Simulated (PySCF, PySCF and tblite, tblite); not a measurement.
# C3H9As: a path driven as rotation about a bond, and NMR exchange, part 2 of 2

PySCF and tblite. Atoms count from 0. Earlier steps stand in the parts before.

## 10. Shieldings, start: PBE0/pcSseg-1

The job: settings as JSON, then the geometry in Å.

```
{"job": {"kind": "nmr", "xc": "PBE0", "basis": "pcSseg-1", "d3": false, "pop": false}, "charge": 0, "multiplicity": 1}
C     -2.072402    -0.241751    -0.245860
C     -0.604849    -0.541322     0.030502
As     0.610349     0.768192    -0.841241
C      2.238275     0.252654     0.148680
H     -2.719908    -0.973148     0.237435
H     -2.334135     0.748698     0.126727
H     -2.270385    -0.261690    -1.317738
H     -0.354430    -1.535806    -0.352930
H     -0.419305    -0.552456     1.107847
H      0.252104     1.891649     0.102377
H      3.010682     1.011438     0.031158
H      2.624058    -0.684002    -0.254373
H      2.035556     0.118030     1.209690
```

The log of the run:

```text
coarse grid: 45120 points
cycle   1  E = -2354.8811837277  dE = -7.841e-01  |g| = 7.585e-01  |ddm| = 3.108e+00
cycle   2  E = -2354.8659773117  dE =  1.521e-02  |g| = 6.560e-01  |ddm| = 7.166e-01
cycle   3  E = -2354.9265703927  dE = -6.059e-02  |g| = 1.235e-01  |ddm| = 5.227e-01
cycle   4  E = -2354.9301062806  dE = -3.536e-03  |g| = 2.848e-02  |ddm| = 1.492e-01
cycle   5  E = -2354.9303126253  dE = -2.063e-04  |g| = 5.778e-03  |ddm| = 2.794e-02
cycle   6  E = -2354.9303207926  dE = -8.167e-06  |g| = 1.241e-03  |ddm| = 6.120e-03
final grid: 95048 points
cycle   7  E = -2354.9303561287  dE =  2.018e-07  |g| = 1.546e-03  |ddm| = 2.816e-03
cycle   8  E = -2354.9303555585  dE =  5.702e-07  |g| = 2.139e-03  |ddm| = 3.326e-03
cycle   9  E = -2354.9303567890  dE = -1.230e-06  |g| = 1.162e-04  |ddm| = 1.866e-03
cycle  10  E = -2354.9303567920  dE = -3.062e-09  |g| = 2.611e-05  |ddm| = 1.385e-04
cycle  11  E = -2354.9303567922  dE = -1.355e-10  |g| = 2.276e-06  |ddm| = 2.180e-05
converged SCF energy = -2354.9303567922

GIAO shielding tensors (ppm)
atom      isotropic    diamagn.    paramagn.     s11        s22        s33       span
  0 C      171.548     245.651     -74.103    161.259    165.057    188.328     27.068
  1 C      162.486     248.797     -86.311    141.934    166.724    178.799     36.865
  2 As    1538.071    2875.022   -1336.951   1423.710   1551.797   1638.707    214.997
  3 C      179.680     248.195     -68.515    165.498    182.320    191.222     25.725
  4 H       30.147      28.194       1.953     25.035     27.124     38.283     13.248
  5 H       30.614      29.631       0.983     25.671     29.433     36.738     11.067
  6 H       30.405      29.114       1.291     25.736     28.866     36.612     10.876
  7 H       30.266      31.673      -1.407     24.870     29.622     36.306     11.436
  8 H       29.819      32.323      -2.504     24.315     29.399     35.742     11.427
  9 H       28.402      30.826      -2.424     21.734     24.789     38.682     16.949
 10 H       30.746      28.582       2.163     25.269     27.314     39.653     14.384
 11 H       30.835      29.779       1.056     25.974     28.010     38.520     12.547
 12 H       30.377      30.637      -0.259     24.728     28.430     37.973     13.245
```

Wall time 11 s (1 thread of Intel Xeon at 2.60GHz, shared host); peak memory 0.79 GiB.

In short: HOMO -6.83 eV, LUMO 0.80 eV; dipole 1.11 D.

## 11. Single-point energy, saddle of leg 1: PBE0/pcSseg-1

The job: settings as JSON, then the geometry in Å.

```
{"job": {"kind": "sp", "xc": "PBE0", "basis": "pcSseg-1", "d3": false, "pop": false}, "charge": 0, "multiplicity": 1}
C     -1.970944    -0.421636    -0.446354
C     -0.735714    -0.211350     0.422356
As     0.486340     1.172964    -0.353690
C      2.163344     0.151454    -0.144088
H     -2.611561    -1.201772    -0.035520
H     -2.550000     0.499146    -0.514325
H     -1.680853    -0.712672    -1.456262
H     -0.185134    -1.151177     0.507201
H     -1.040114     0.086000     1.427714
H      0.669727     1.928562     0.939958
H      3.025426     0.800554    -0.291370
H      2.200246    -0.635473    -0.897848
H      2.229238    -0.304599     0.842227
```

The log of the run:

```text
coarse grid: 45120 points
cycle   1  E = -2354.8781183998  dE = -7.918e-01  |g| = 7.602e-01  |ddm| = 3.116e+00
cycle   2  E = -2354.8613718265  dE =  1.675e-02  |g| = 6.625e-01  |ddm| = 7.270e-01
cycle   3  E = -2354.9238282119  dE = -6.246e-02  |g| = 1.255e-01  |ddm| = 5.388e-01
cycle   4  E = -2354.9275478175  dE = -3.720e-03  |g| = 2.833e-02  |ddm| = 1.546e-01
cycle   5  E = -2354.9277506385  dE = -2.028e-04  |g| = 5.782e-03  |ddm| = 2.797e-02
cycle   6  E = -2354.9277587583  dE = -8.120e-06  |g| = 1.283e-03  |ddm| = 6.228e-03
final grid: 95048 points
cycle   7  E = -2354.9277178005  dE =  2.299e-07  |g| = 1.636e-03  |ddm| = 2.824e-03
cycle   8  E = -2354.9277171362  dE =  6.643e-07  |g| = 2.272e-03  |ddm| = 3.421e-03
cycle   9  E = -2354.9277185335  dE = -1.397e-06  |g| = 1.122e-04  |ddm| = 1.946e-03
cycle  10  E = -2354.9277185363  dE = -2.828e-09  |g| = 2.519e-05  |ddm| = 1.358e-04
cycle  11  E = -2354.9277185365  dE = -1.355e-10  |g| = 2.957e-06  |ddm| = 2.209e-05
converged SCF energy = -2354.9277185365
```

Wall time 5.4 s (1 thread of Intel Xeon at 2.60GHz, shared host); peak memory 0.57 GiB.

This run: HOMO -6.84 eV, LUMO 0.70 eV; dipole 1.09 D.

## 12. Shieldings, end: PBE0/pcSseg-1

The job: settings as JSON, then the geometry in Å.

```
{"job": {"kind": "nmr", "xc": "PBE0", "basis": "pcSseg-1", "d3": false, "pop": false}, "charge": 0, "multiplicity": 1}
C     -1.596022    -0.567795    -0.487584
C     -0.874556     0.050930     0.701884
As     0.463771     1.407947     0.125891
C      1.869673     0.148399    -0.453346
H     -2.349925    -1.283921    -0.161693
H     -2.090494     0.205094    -1.077090
H     -0.891508    -1.089024    -1.135580
H     -0.377374    -0.727369     1.286696
H     -1.601158     0.540711     1.356032
H      1.026944     1.567027     1.518315
H      2.832141     0.656056    -0.501303
H      1.639724    -0.224294    -1.451471
H      1.950037    -0.697604     0.227140
```

The log of the run:

```text
coarse grid: 45120 points
cycle   1  E = -2354.8804110353  dE = -7.830e-01  |g| = 7.607e-01  |ddm| = 3.112e+00
cycle   2  E = -2354.8621461042  dE =  1.826e-02  |g| = 6.668e-01  |ddm| = 7.312e-01
cycle   3  E = -2354.9258627729  dE = -6.372e-02  |g| = 1.296e-01  |ddm| = 5.414e-01
cycle   4  E = -2354.9299285015  dE = -4.066e-03  |g| = 2.754e-02  |ddm| = 1.523e-01
cycle   5  E = -2354.9301100347  dE = -1.815e-04  |g| = 5.468e-03  |ddm| = 2.516e-02
cycle   6  E = -2354.9301170947  dE = -7.060e-06  |g| = 1.327e-03  |ddm| = 6.394e-03
final grid: 95048 points
cycle   7  E = -2354.9301204988  dE =  3.031e-07  |g| = 1.739e-03  |ddm| = 3.092e-03
cycle   8  E = -2354.9301197405  dE =  7.583e-07  |g| = 2.420e-03  |ddm| = 3.638e-03
cycle   9  E = -2354.9301213260  dE = -1.585e-06  |g| = 1.018e-04  |ddm| = 2.083e-03
cycle  10  E = -2354.9301213284  dE = -2.441e-09  |g| = 2.435e-05  |ddm| = 1.247e-04
cycle  11  E = -2354.9301213285  dE = -1.246e-10  |g| = 2.221e-06  |ddm| = 1.952e-05
converged SCF energy = -2354.9301213285

GIAO shielding tensors (ppm)
atom      isotropic    diamagn.    paramagn.     s11        s22        s33       span
  0 C      172.794     247.291     -74.497    159.735    171.336    187.311     27.577
  1 C      163.481     247.853     -84.372    153.803    161.781    174.860     21.057
  2 As    1553.083    2874.266   -1321.183   1428.525   1566.130   1664.593    236.069
  3 C      180.612     248.699     -68.087    164.343    182.924    194.569     30.226
  4 H       30.224      28.723       1.501     25.143     27.139     38.390     13.247
  5 H       30.591      29.661       0.930     25.970     28.894     36.909     10.939
  6 H       30.641      31.033      -0.393     25.179     30.685     36.058     10.879
  7 H       29.906      31.666      -1.760     24.395     29.033     36.289     11.894
  8 H       30.120      30.409      -0.289     24.440     28.369     37.552     13.112
  9 H       28.049      30.104      -2.055     21.393     23.645     39.108     17.715
 10 H       30.707      28.701       2.006     25.295     27.294     39.531     14.236
 11 H       30.659      30.249       0.410     25.641     28.456     37.879     12.238
 12 H       30.618      30.725      -0.106     25.272     28.200     38.383     13.110
```

Run time: 12 s. Hardware: 1 thread of Intel Xeon at 2.60GHz, shared host; peak memory 0.67 GiB.

This run: HOMO -6.84 eV, LUMO 0.73 eV; dipole 1.11 D.

## 13. Second level: PBE0/pcSseg-1

The job: settings as JSON, then the geometry in Å.

```
{"job": {"smiles": "CC[AsH]C", "charge": 0, "mult": 1, "motion": "rotation", "what": "single bond", "atoms": [1, 2], "drives": [{"terms": [["t", [0, 1, 2, 3], 0.16666666666666666], ["t", [0, 1, 2, 9], 0.16666666666666666], ["t", [7, 1, 2, 3], 0.16666666666666666], ["t", [7, 1, 2, 9], 0.16666666666666666], ["t", [8, 1, 2, 3], 0.16666666666666666], ["t", [8, 1, 2, 9], 0.16666666666666666]], "by": 120, "n": 8}], "study": "path", "level": {"kind": "nmr", "xc": "PBE0", "basis": "pcSseg-1", "wide": true, "d3": false}, "fields": [100, 250, 270], "first": 2, "seed": 754, "kind": "pathvar"}, "charge": 0, "multiplicity": 1}
C     -2.072402    -0.241751    -0.245860
C     -0.604849    -0.541322     0.030502
As     0.610349     0.768192    -0.841241
C      2.238275     0.252654     0.148680
H     -2.719908    -0.973148     0.237435
H     -2.334135     0.748698     0.126727
H     -2.270385    -0.261690    -1.317738
H     -0.354430    -1.535806    -0.352930
H     -0.419305    -0.552456     1.107847
H      0.252104     1.891649     0.102377
H      3.010682     1.011438     0.031158
H      2.624058    -0.684002    -0.254373
H      2.035556     0.118030     1.209690
```

The log of the run:

```text
stationary points (kcal/mol above the start)
  n  kind          group   xTB      DFT    lowest mode
  0  minimum      C1       0.00     0.00      68.5
  1  saddle       C1       1.59     1.66     -75.7
  2  minimum      C1       0.10     0.15      74.4

GFN2-xTB energies: T/K, barrier G, reaction G (kcal/mol), k forward, k back (1/s)
 150.00     1.80     0.18   7.58e+09   1.39e+10
 200.00     1.91     0.19   3.41e+10   5.51e+10
 250.00     2.04     0.20   8.62e+10   1.29e+11
 298.15     2.17     0.21   1.59e+11   2.26e+11
 350.00     2.32     0.21   2.58e+11   3.52e+11
 400.00     2.48     0.22   3.69e+11   4.87e+11
 500.00     2.81     0.23   6.19e+11    7.8e+11

PBE0/pcSseg-1 + D3(BJ) energies: T/K, barrier G, reaction G (kcal/mol), k forward, k back (1/s)
 150.00     1.89     0.08   5.44e+09   7.22e+09
 200.00     2.01     0.09   2.66e+10   3.37e+10
 250.00     2.14     0.10   7.06e+10   8.69e+10
 298.15     2.27     0.11   1.35e+11   1.62e+11
 350.00     2.42     0.12   2.24e+11   2.66e+11
 400.00     2.58     0.12   3.26e+11   3.81e+11
 500.00     2.90     0.13    5.6e+11   6.41e+11

PBE0/pcSseg-1 energies: T/K, barrier G, reaction G (kcal/mol), k forward, k back (1/s)
 150.00     1.86     0.23   6.03e+09    1.3e+10
 200.00     1.98     0.24   2.87e+10   5.24e+10
 250.00     2.11     0.25   7.51e+10   1.24e+11
 298.15     2.24     0.26   1.42e+11   2.18e+11
 350.00     2.39     0.26   2.34e+11   3.42e+11
 400.00     2.55     0.27   3.39e+11   4.75e+11
 500.00     2.87     0.28   5.78e+11   7.64e+11
```

Wall time 70 s (1 thread of Intel Xeon at 2.60GHz, shared host); peak memory 0.79 GiB. This counts the runs that the step sums up.

Barriers by level (kcal/mol; entropies in cal/(mol K)). Zero-point and thermal terms come from xTB in every row. ΔG‡ leaves symmetry out; the rate counts one path; effective ΔG‡, where given, is the barrier that would give that rate by Eyring's equation alone:

```
                 level   ΔE‡  with zero-point   ΔH‡   ΔS‡  ΔG‡ (298 K)  ΔE of reaction  k at 298 K (1/s)  effective ΔG‡
              GFN2-xTB  1.59             1.59  1.04  -3.8         2.17            0.10           1.6e+11           2.17
PBE0/pcSseg-1 + D3(BJ)  1.69             1.69  1.14  -3.8         2.27            0.00           1.4e+11           2.27
         PBE0/pcSseg-1  1.66             1.66  1.11  -3.8         2.24            0.15           1.4e+11           2.24
```

## 14. Nudged elastic band, band settings drawn wide

The job: settings as JSON, then the geometry in Å.

```
{"job": {"images": 11, "spring": 0.1, "start": "idpp", "climb": true, "fmax": 0.03, "method": "GFN2-xTB", "steps": 200, "xc": "GFN2-xTB", "basis": "xTB", "kind": "neb"}, "charge": 0, "multiplicity": 1}
C     -2.072402    -0.241751    -0.245860
C     -0.604849    -0.541322     0.030502
As     0.610349     0.768192    -0.841241
C      2.238275     0.252654     0.148680
H     -2.719908    -0.973148     0.237435
H     -2.334135     0.748698     0.126727
H     -2.270385    -0.261690    -1.317738
H     -0.354430    -1.535806    -0.352930
H     -0.419305    -0.552456     1.107847
H      0.252104     1.891649     0.102377
H      3.010682     1.011438     0.031158
H      2.624058    -0.684002    -0.254373
H      2.035556     0.118030     1.209690
```

The log of the run:

```text
image   E - E0 / eV
  0       0.0000
  1       0.0065
  2       0.0229
  3       0.0444
  4       0.0631
  5       0.0711
  6       0.0658
  7       0.0489
  8       0.0275
  9       0.0106
 10       0.0043
```

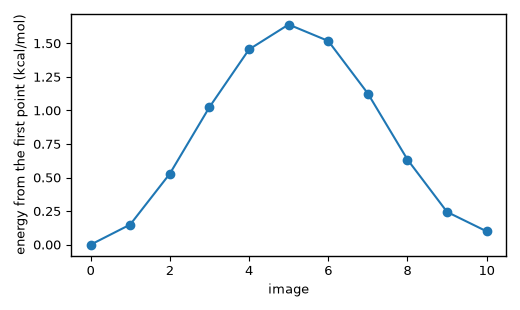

Energy along the band.

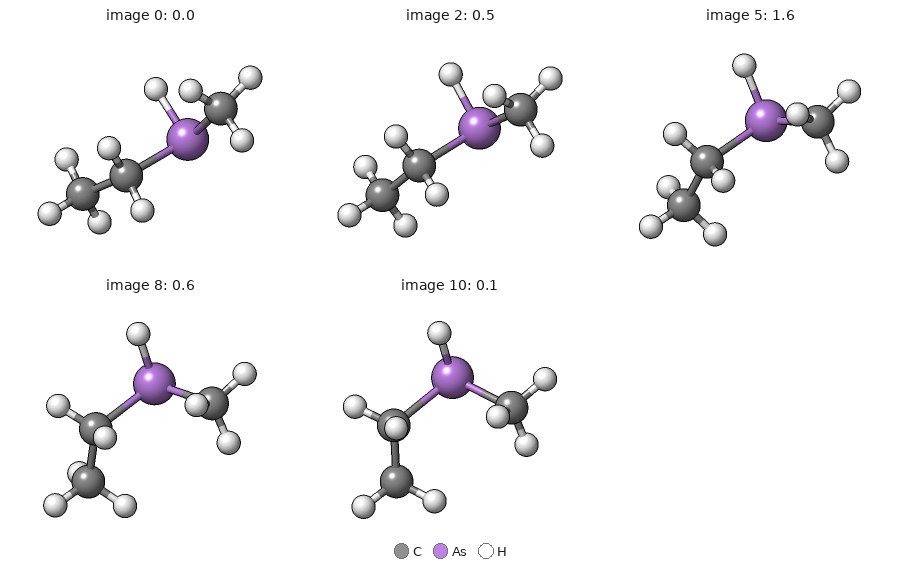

Images along the band, with energies in kcal/mol.

## 15. Summary of results

The summary covers parts 1 to 2.

| quantity | value |
| --- | --- |
| barrier (PBE0/pcSseg-1 + D3(BJ)) | ΔE‡ 1.7, ΔG‡(298 K) 2.3 kcal/mol |
| barrier (GFN2-xTB) | ΔE‡ 1.6 kcal/mol |
| rate at 298 K | 1.4e+11 s⁻¹ |
| end of the path | 0.0 kcal/mol from the start |

What this shows: DFT puts the top 1.7 kcal/mol above the start (xTB: 1.6); the rate from the DFT barrier is 1.4e+11 s⁻¹ at 298 K. An error of 1.4 kcal/mol changes that rate tenfold.
